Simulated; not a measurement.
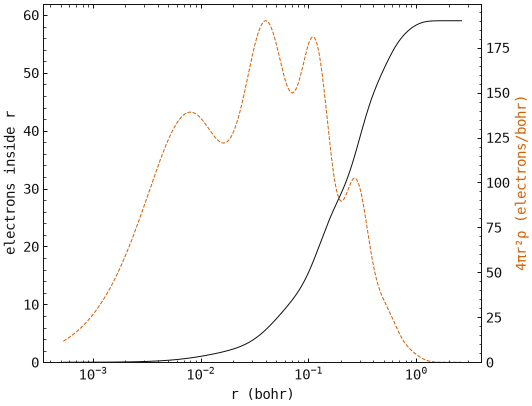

The Am³⁶⁺ ion; electrons: [Xe] 4f3 6s2 (high spin). The calculation used the in-house radial solver at this level: scalar-relativistic Kohn-Sham, BLYP, spin-polarised, spherical densities, point nucleus.

The plot shows the number of electrons inside radius r (solid) and the radial density 4πr²ρ (dashed).

Question: What does the plot show?

Answer: The count levels off at 59 electrons. Half of them lie within 0.205 bohr, 90 % within 0.581 bohr and 99 % within 1.04 bohr. The radial density has minima at 0.0163, 0.0709 and 0.202 bohr, where the count stands at 1.8, 10.8 and 29.3; these part the shells that the density resolves.

Timing: the run behind this took 0.39 s (wall time) on one thread (processor not recorded).
